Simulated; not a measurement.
## Geometry relaxation of BNH5O2F

The run: geometry relaxation of BNH5O2F. Method and program: RKS BLYP-D4/cc-pVDZ.

The input holds or restrains some coordinates. It belongs to a series of runs on one base structure; here: pulled along the bonds that form and break, towards end A. Figures and captions count atoms from 1; the log counts them from 0 in places.

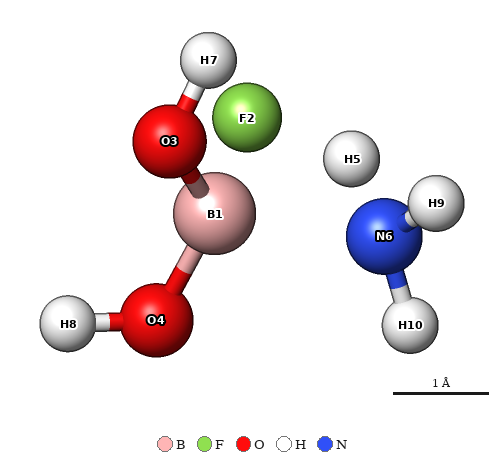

The input geometry (ball-and-stick view, seen at a tilt; atoms are numbered from 1 in the order of the input). Bond lengths as drawn: B–O 1.35 to 1.36 Å, H–N 1.01 Å and H–O 0.95 to 0.96 Å.

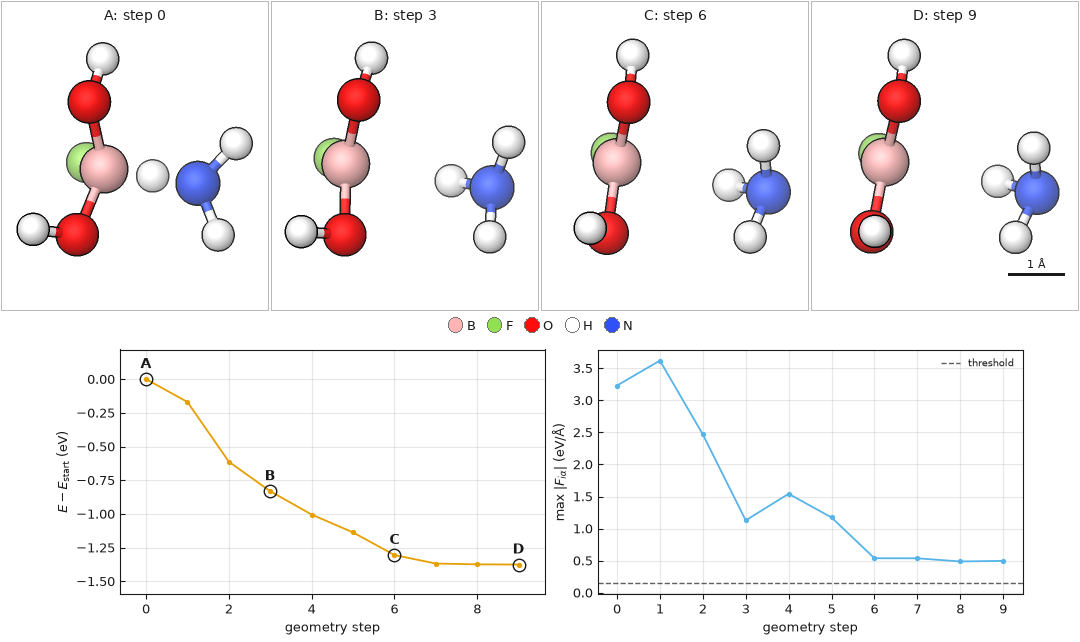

Frames of the restrained relaxation (ball-and-stick view, seen at a tilt) above the curves, on which the letters mark them (the first geometry is step 0 here and step 1 in the log).

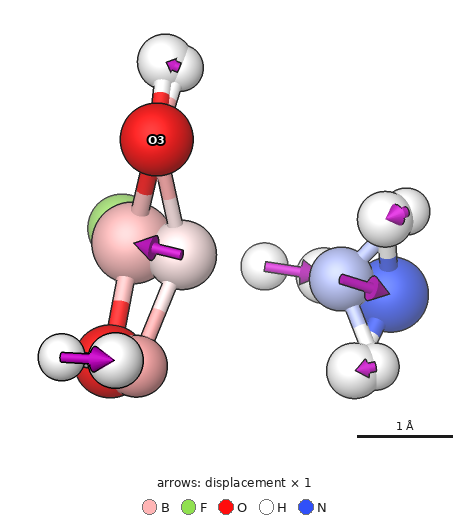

Start (faint) and end (solid) with the displacements as pink arrows, at true length (ball-and-stick view, seen at a tilt). The two geometries are laid on each other by the best rigid fit. The largest move after the best rigid fit is that of H5, 0.64 Å. Largest moves by element: H 0.64 Å, N 0.61 Å, B 0.57 Å, F 0.36 Å, O 0.33 Å. Among the contacts that change: H5–N6 1.336 → 1.026 Å, B1–F2 1.687 → 1.387 Å, N6–H10 1.007 → 1.031 Å, O3–H7 0.954 → 0.977 Å. New bonds form: H5–N6 (1.34 → 1.03 Å). Among the angles that change: H9–N6–H10 111.5° → 104.9°, B1–O3–H7 115.9° → 111.2°, B1–O4–H8 113.8° → 110.8°. Over 9 geometry steps the energy falls by 1.376 eV. Largest force component: 3.2 eV/Å at the start, 0.5 eV/Å at the end. (Atoms are counted from 1 in the order of the input.)

The input that produced these results follows, with the program's output.

**The input**
```yaml
crystal:
  periodic: [false, false, false]
  atoms:
    - { symbol: B, position_ang: [-0.3186, 0.2552, -0.3393] }
    - { symbol: F, position_ang: [0.722, -0.7436, -1.2148] }
    - { symbol: O, position_ang: [0.0525, 1.5446, -0.5376] }
    - { symbol: O, position_ang: [-1.5923, -0.1792, -0.4697] }
    - { symbol: H, position_ang: [0.9573, -1.1033, -0.0866] }
    - { symbol: "N", position_ang: [0.4562, -0.602, 1.0454] }
    - { symbol: H, position_ang: [0.9911, 1.705, -0.5898] }
    - { symbol: H, position_ang: [-2.1327, 0.3748, -1.0298] }
    - { symbol: H, position_ang: [1.0418, -0.0611, 1.661] }
    - { symbol: H, position_ang: [-0.1771, -1.1906, 1.5614] }
basis:
  gaussian: { orbitals: cc-pVDZ }
hamiltonian:
  xc: blyp
  dispersion: d4
relax:
  f_tol: 0.15
  max_steps: 25
  restrain:
    - { distance: [0, 5], at: 2.85, k: 30.0 }
    - { distance: [4, 1], at: 2.18, k: 30.0 }
    - { distance: [0, 1], at: 1.41, k: 30.0 }
    - { distance: [4, 5], at: 1.02, k: 30.0 }
```

Launch command:
```bash
dft run input.yaml --threads 2 --pin off --max-ram 3072MiB --backend cpu --events-out ev --progress --plain --runs-dir out
```

**Output**
```
The last accepted step is kept in [file] (removed where the run ends without a failure and the disk answers)
Engine: dft, x86_64-unknown-linux-gnu
Functional definition: BLYP
  parameter beta = 0.0042
  parameter a = 0.04918
  parameter b = 0.132
  parameter c = 0.2533
  parameter d = 0.349
  exchange = b88_x(beta = beta)
  correlation = lyp_c(a = a, b = b, c = c, d = d)
1048 factors; their error is unknown
mean field evaluation 1: about -9045.6123 eV, gradient 9.2e1 eV
mean field evaluation 2: about -9012.3203 eV, gradient 1.5e2 eV
mean field evaluation 4: about -9060.0385 eV, gradient 1.1e1 eV
mean field evaluation 8: about -9060.2119 eV, gradient 2.7e-1 eV
mean field evaluation 16: about -9060.1524 eV, gradient 1.6e-4 eV
mean field -9060.15243465 eV, -332.9544607814 hartree, gradient 6.6e-5 eV, S^2 0.000000; 0 other end points of the search recorded, 0 dependent functions left out
the calculation of the forces begins
reference -9060.15272670 eV, -332.9544715141 hartree; 21, 21 occupied and 74, 74 virtual orbitals, 1048 factors
relax step   1: F+E_penalty+E_count = -9060.48740353 eV  Δ(F+E_penalty+E_count) = +0.000e0 eV  max|allowed force component| = 3.230e0 eV/Å  E_restraint = 33.26783621 eV  max|allowed force component, restraints' pulls added| = 3.701e1 eV/Å  Δτ_max = 0.0000 Å  (27 SCF iters, accepted)
  distance B 0 - N 5 = 1.8035 Å
  distance H 4 - F 1 = 1.2073 Å
  distance B 0 - F 1 = 1.6873 Å
  distance H 4 - N 5 = 1.3356 Å
these checks for a lower state are left out or cut short: starts, cluster_reference, orbital_swaps, neighbouring_geometries, increment
1048 factors; their error is unknown
mean field -9060.32425410 eV, -332.9607750300 hartree, gradient 8.1e-6 eV, S^2 0.000000; 0 other end points of the search recorded, 0 dependent functions left out
[... from here on the field's lines of each further geometry are left out, up to the last ...]
relax step   2: F+E_penalty+E_count = -9060.65646937 eV  Δ(F+E_penalty+E_count) = -1.691e-1 eV  max|allowed force component| = 3.619e0 eV/Å  E_restraint = 13.84846345 eV  max|allowed force component, restraints' pulls added| = 2.434e1 eV/Å  Δτ_max = 0.2000 Å  (35 SCF iters, accepted)
relax step   3: F+E_penalty+E_count = -9061.09959573 eV  Δ(F+E_penalty+E_count) = -4.431e-1 eV  max|allowed force component| = 2.469e0 eV/Å  E_restraint = 3.61358390 eV  max|allowed force component, restraints' pulls added| = 1.068e1 eV/Å  Δτ_max = 0.1949 Å  (32 SCF iters, accepted)
relax step   4: F+E_penalty+E_count = -9061.31869478 eV  Δ(F+E_penalty+E_count) = -2.191e-1 eV  max|allowed force component| = 1.128e0 eV/Å  E_restraint = 0.11241964 eV  max|allowed force component, restraints' pulls added| = 3.099e0 eV/Å  Δτ_max = 0.1947 Å  (32 SCF iters, accepted)
relax step   5: F+E_penalty+E_count = -9061.49179632 eV  Δ(F+E_penalty+E_count) = -1.731e-1 eV  max|allowed force component| = 1.542e0 eV/Å  E_restraint = 0.01541450 eV  max|allowed force component, restraints' pulls added| = 1.710e0 eV/Å  Δτ_max = 0.1942 Å  (34 SCF iters, accepted)
relax step   6: F+E_penalty+E_count = -9061.62432809 eV  Δ(F+E_penalty+E_count) = -1.325e-1 eV  max|allowed force component| = 1.173e0 eV/Å  E_restraint = 0.01207323 eV  max|allowed force component, restraints' pulls added| = 1.348e0 eV/Å  Δτ_max = 0.1933 Å  (35 SCF iters, accepted)
relax step   7: F+E_penalty+E_count = -9061.79238712 eV  Δ(F+E_penalty+E_count) = -1.681e-1 eV  max|allowed force component| = 5.376e-1 eV/Å  E_restraint = 0.01049080 eV  max|allowed force component, restraints' pulls added| = 4.612e-1 eV/Å  Δτ_max = 0.1999 Å  (36 SCF iters, accepted)
relax step   8: F+E_penalty+E_count = -9061.85538144 eV  Δ(F+E_penalty+E_count) = -6.299e-2 eV  max|allowed force component| = 5.365e-1 eV/Å  E_restraint = 0.00901271 eV  max|allowed force component, restraints' pulls added| = 2.495e-1 eV/Å  Δτ_max = 0.2000 Å  (35 SCF iters, accepted)
relax step   9: F+E_penalty+E_count = -9061.86135796 eV  Δ(F+E_penalty+E_count) = -5.977e-3 eV  max|allowed force component| = 4.873e-1 eV/Å  E_restraint = 0.00966130 eV  max|allowed force component, restraints' pulls added| = 1.655e-1 eV/Å  Δτ_max = 0.0590 Å  (29 SCF iters, accepted)
the calculation of the forces begins
reference -9061.55270565 eV, -333.0059197916 hartree; 21, 21 occupied and 74, 74 virtual orbitals, 1048 factors
relax step  10: F+E_penalty+E_count = -9061.86295137 eV  Δ(F+E_penalty+E_count) = -1.593e-3 eV  max|allowed force component| = 4.963e-1 eV/Å  E_restraint = 0.00923922 eV  max|allowed force component, restraints' pulls added| = 1.557e-2 eV/Å  Δτ_max = 0.0416 Å  (29 SCF iters, accepted)
  distance B 0 - N 5 = 2.8545 Å
  distance H 4 - F 1 = 2.1837 Å
  distance B 0 - F 1 = 1.3866 Å
  distance H 4 - N 5 = 1.0260 Å
1048 factors; their error is unknown
mean field evaluation 96: about -9061.6079 eV, gradient 7.0e-1 eV
mean field -9061.55241079 eV, -333.0059089556 hartree, gradient 2.4e-5 eV, S^2 0.000000; 1 other end points of the search recorded, 0 dependent functions left out
the calculation of the forces begins
reference -9061.55270565 eV, -333.0059197916 hartree; 21, 21 occupied and 74, 74 virtual orbitals, 1048 factors
Total energy: -9061.86324624 eV, -333.0173319477 hartree
Atom 0 at    -0.274918     0.284592    -0.907087 Å, force     0.442189    -0.333406    -0.412780 eV/Å
Atom 1 at     0.680053    -0.525227    -1.502861 Å, force    -0.496336     0.433030     0.192477 eV/Å
Atom 2 at     0.037972     1.572253    -0.536453 Å, force    -0.009853    -0.011571    -0.003714 eV/Å
Atom 3 at    -1.539616    -0.223807    -0.790572 Å, force     0.001404    -0.010601    -0.001633 eV/Å
Atom 4 at     1.071809    -1.229868     0.526510 Å, force     0.085475    -0.073431    -0.062729 eV/Å
Atom 5 at     0.705208    -0.986643     1.453356 Å, force    -0.024831    -0.024819     0.273641 eV/Å
Atom 6 at     0.970170     1.782335    -0.740319 Å, force     0.009542     0.005410     0.004302 eV/Å
Atom 7 at    -2.145043     0.439131    -0.405087 Å, force    -0.010530     0.006779     0.009511 eV/Å
Atom 8 at     0.804362     0.036614     1.523115 Å, force    -0.000332     0.004357     0.002825 eV/Å
Atom 9 at    -0.309796    -1.149582     1.379597 Å, force     0.003272     0.004253    -0.001901 eV/Å
Dipole moment:    -0.129546     0.511988    -0.066050 e Å
```

**Trajectory as extended XYZ (Å, eV, eV/Å), 10 frames, from step=1 to step=10**
```
10
Properties=species:S:1:pos:R:3:forces:R:3 step=1 energy=-9060.48740
B    -0.3186    0.2552   -0.3393    1.7947  -1.5673   1.5147
F     0.7220   -0.7436   -1.2148    0.0889  -0.0517  -0.7987
O     0.0525    1.5446   -0.5376   -0.8688   1.2822  -0.1445
O    -1.5923   -0.1792   -0.4697   -0.7458  -0.9540   0.5867
H     0.9573   -1.1033   -0.0866   -0.5291   0.6002   1.7179
N     0.4562   -0.6020    1.0454   -0.1667   0.0736  -3.2299
H     0.9911    1.7050   -0.5898    0.9624   0.0447  -0.0777
H    -2.1327    0.3748   -1.0298   -0.4717   0.6133  -0.6046
H     1.0418   -0.0611    1.6610    0.4589   0.4316   0.5228
H    -0.1771   -1.1906    1.5614   -0.5227  -0.4727   0.5134
10
Properties=species:S:1:pos:R:3:forces:R:3 step=2 energy=-9060.65647
B    -0.3427    0.2879   -0.5297    2.6271  -2.1224  -0.4422
F     0.6526   -0.6595   -1.3384   -1.0084   1.0315   0.4627
O     0.0445    1.5849   -0.5537   -0.6428   1.0138   0.2456
O    -1.6120   -0.1729   -0.4854   -0.3360  -0.6859   0.5250
H     0.9706   -1.1308    0.1110   -0.7193   0.8089   3.0937
N     0.5749   -0.7344    1.1339    0.1251  -0.3634  -3.6186
H     0.9981    1.7109   -0.5937    0.5270  -0.0388  -0.2245
H    -2.1605    0.3790   -1.0383   -0.9094   0.6355  -0.5553
H     1.0605   -0.0559    1.6981    0.5492   0.1588   0.2754
H    -0.1859   -1.2096    1.5964   -0.2125  -0.4379   0.2383
10
Properties=species:S:1:pos:R:3:forces:R:3 step=3 energy=-9061.09960
B    -0.3616    0.3177   -0.7109    2.4690  -2.0365  -0.5288
F     0.5800   -0.5746   -1.4401   -1.1922   1.2260   0.6503
O     0.0397    1.6046   -0.5453   -0.4747   0.6097   0.2502
O    -1.6150   -0.1732   -0.4860   -0.0138  -0.0793  -0.0885
H     0.9937   -1.1652    0.3015    0.0376   0.1070   0.6464
N     0.6611   -0.8338    1.2146   -0.1369  -0.1869  -0.3792
H     1.0022    1.7084   -0.5985    0.2417  -0.0147  -0.2991
H    -2.1761    0.3818   -1.0388   -1.0446   0.3592  -0.2033
H     1.0682   -0.0509    1.7032    0.2592   0.1386  -0.0340
H    -0.1920   -1.2149    1.6005   -0.1453  -0.1231  -0.0140
10
Properties=species:S:1:pos:R:3:forces:R:3 step=4 energy=-9061.31869
B    -0.3664    0.3381   -0.8502    0.9513  -0.7893   0.5839
F     0.5135   -0.4920   -1.5288   -0.1852   0.2970   0.0423
O     0.0347    1.6119   -0.5333   -0.2463   0.0463   0.0442
O    -1.6094   -0.1712   -0.5096    0.1527   0.4384  -0.7502
H     1.0359   -1.2111    0.4153    0.0144   0.1356  -0.2748
N     0.7519   -0.9441    1.3469   -0.0362  -0.3094   1.1279
H     1.0021    1.7097   -0.6169    0.0144   0.0705  -0.2795
H    -2.2102    0.3929   -1.0334   -0.7382   0.0181   0.2619
H     1.0577   -0.0342    1.7067   -0.2169  -0.2022  -0.4307
H    -0.2095   -1.2001    1.6035    0.2899   0.2950  -0.3251
10
Properties=species:S:1:pos:R:3:forces:R:3 step=5 energy=-9061.49180
B    -0.3374    0.3051   -0.7573   -0.4652   0.0073  -1.0302
F     0.5542   -0.4952   -1.4573   -0.1769   0.1693   0.6062
O    -0.0241    1.6363   -0.5537    0.4888  -0.2934   0.2366
O    -1.6507   -0.1599   -0.5817    0.6624   0.4644  -0.4202
H     1.1196   -1.3059    0.5078    0.0611   0.1018  -0.4021
N     0.8352   -1.0773    1.4566   -1.5422   0.4252   1.0382
H     0.9261    1.8171   -0.7597   -0.4968  -0.0995  -0.0038
H    -2.2355    0.5003   -1.0294    0.0622  -0.2587   0.5657
H     1.0428   -0.0779    1.6695    0.0264  -0.4995  -0.3790
H    -0.2300   -1.1428    1.5054    1.3802  -0.0170  -0.2113
10
Properties=species:S:1:pos:R:3:forces:R:3 step=6 energy=-9061.62433
B    -0.3145    0.3024   -0.8384    0.1830  -0.3401   0.1644
F     0.6372   -0.5071   -1.4565   -0.7015   0.5473   0.3244
O     0.0126    1.6045   -0.4893    0.1683  -0.3869  -0.3908
O    -1.5890   -0.2167   -0.5857   -0.0589   1.1639  -1.0180
H     1.1103   -1.3212    0.5234    0.0076   0.0962  -0.1666
N     0.7777   -1.0420    1.4496   -1.1532   0.3744   0.6792
H     0.9373    1.8144   -0.7586   -0.3262  -0.0617   0.0591
H    -2.2601    0.4930   -0.8379    0.7286  -0.8594   0.6720
H     0.9706   -0.0238    1.5732   -0.0208  -0.5395  -0.2519
H    -0.2819   -1.1037    1.4204    1.1731   0.0059  -0.0719
10
Properties=species:S:1:pos:R:3:forces:R:3 step=7 energy=-9061.79239
B    -0.2837    0.2875   -0.8648    0.1541  -0.5068  -0.2480
F     0.6823   -0.5115   -1.4560   -0.5376   0.3837   0.2516
O    -0.0055    1.5875   -0.5294    0.3141   0.2414  -0.0570
O    -1.5502   -0.2268   -0.6827   -0.1113   0.4492  -0.4180
H     1.0749   -1.3276    0.5333   -0.0148   0.0032  -0.0418
N     0.7505   -1.0182    1.4565   -0.2512   0.1608   0.3921
H     0.9206    1.8311   -0.7447   -0.1885  -0.0520   0.0028
H    -2.1966    0.5225   -0.6506    0.3223  -0.4612   0.2515
H     0.8870    0.0088    1.4818   -0.0290  -0.2665  -0.0477
H    -0.2792   -1.1534    1.4568    0.3418   0.0483  -0.0853
10
Properties=species:S:1:pos:R:3:forces:R:3 step=8 energy=-9061.85538
B    -0.2727    0.2862   -0.8936    0.4439  -0.4267  -0.4585
F     0.7031   -0.5124   -1.4716   -0.5365   0.4314   0.1925
O     0.0106    1.5813   -0.5311    0.0300   0.0761   0.0173
O    -1.5357   -0.2342   -0.7877   -0.0849   0.2495   0.0504
H     1.0398   -1.3070    0.5337    0.0576  -0.0795  -0.0701
N     0.7177   -0.9975    1.4571    0.0135   0.0019   0.2902
H     0.9349    1.8235   -0.7367   -0.0056  -0.0308   0.0048
H    -2.1475    0.4648   -0.4655    0.0974  -0.2304  -0.0332
H     0.8540    0.0237    1.4579   -0.0038   0.0081   0.0332
H    -0.3039   -1.1285    1.4378   -0.0116   0.0004  -0.0266
10
Properties=species:S:1:pos:R:3:forces:R:3 step=9 energy=-9061.86136
B    -0.2735    0.2870   -0.9045    0.2792  -0.3629  -0.3865
F     0.6823   -0.5209   -1.5002   -0.4873   0.4270   0.1910
O     0.0370    1.5702   -0.5225    0.0204   0.0441  -0.0024
O    -1.5409   -0.2233   -0.7997    0.1226  -0.1177  -0.0736
H     1.0538   -1.2508    0.5236    0.0823  -0.0961  -0.0681
N     0.7105   -0.9866    1.4536   -0.0004  -0.0059   0.2630
H     0.9694    1.7848   -0.7222   -0.0044  -0.0014   0.0057
H    -2.1695    0.4233   -0.4297    0.0105   0.1056   0.0523
H     0.8409    0.0342    1.5034   -0.0054   0.0146   0.0239
H    -0.3099   -1.1181    1.3983   -0.0176  -0.0074  -0.0053
10
Properties=species:S:1:pos:R:3:forces:R:3 step=10 energy=-9061.86295
B    -0.2749    0.2846   -0.9071    0.4422  -0.3334  -0.4128
F     0.6801   -0.5252   -1.5029   -0.4963   0.4330   0.1925
O     0.0380    1.5723   -0.5365   -0.0099  -0.0116  -0.0037
O    -1.5396   -0.2238   -0.7906    0.0014  -0.0106  -0.0016
H     1.0718   -1.2299    0.5265    0.0855  -0.0734  -0.0627
N     0.7052   -0.9866    1.4534   -0.0248  -0.0248   0.2736
H     0.9702    1.7823   -0.7403    0.0095   0.0054   0.0043
H    -2.1450    0.4391   -0.4051   -0.0105   0.0068   0.0095
H     0.8044    0.0366    1.5231   -0.0003   0.0044   0.0028
H    -0.3098   -1.1496    1.3796    0.0033   0.0043  -0.0019
```

**Key numbers**

| quantity | value |
| --- | --- |
| outcome | converged under the restraints of the input |
| total energy | −9061.8632 eV |
| mean-field energy | −9061.5527 eV |
| largest force (length of the vector) at the end, held atoms and coordinates included | 0.691 eV/Å |
| hardware | 2 threads of Intel Xeon (Granite Rapids), 16 GiB of memory available, shared host |
| wall time | 9.7 s (CPU time 18 s) |
| peak memory | 0.17 GiB |
